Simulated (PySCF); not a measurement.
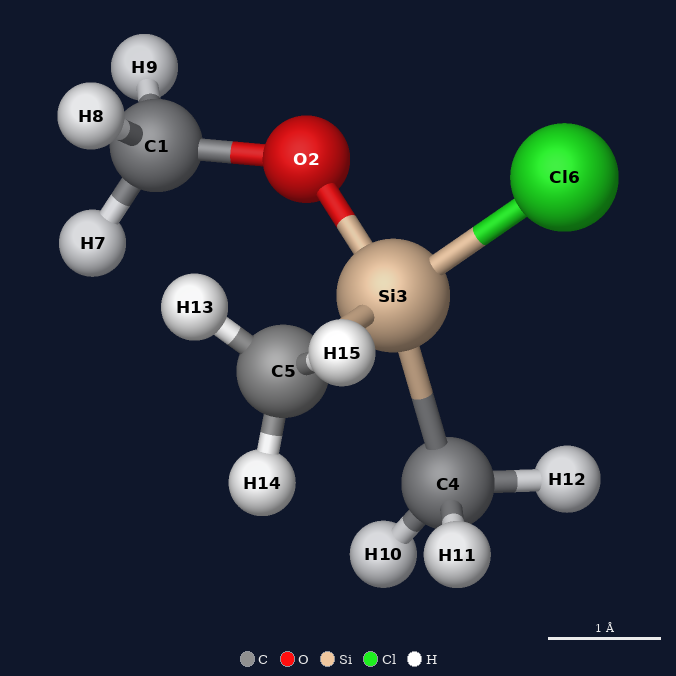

Atoms carry their numbers in the input. Geometry: a frame of a GFN2-xTB molecular-dynamics simulation, not a minimum.

### What is the geometry at C5?

C5 has 4 neighbours (Si3 at 1.92, H13 at 0.99, H14 at 1.03, H15 at 1.06 Å); the arrangement is tetrahedral.

### Describe the coordination of atom 2.

O2 has 2 neighbours (C1 at 1.38, Si3 at 1.64 Å); the arrangement is bent.

### Describe the coordination of atom 3.

Si3 has 4 neighbours (O2 at 1.64, C4 at 1.95, C5 at 1.92, Cl6 at 1.98 Å); the arrangement is tetrahedral.

### How are the neighbours of atom 1 arranged?

C1 has 4 neighbours (O2 at 1.38, H7 at 1.09, H8 at 1.15, H9 at 1.11 Å); the arrangement is tetrahedral.

### What is the dihedral angle C1–O2–Si3–C5?

41° in size, that is gauche.

The PBE0/pcSseg-1 NMR shielding run behind this (15 atoms in its input) took 50 s (wall time) on one thread (processor not recorded).
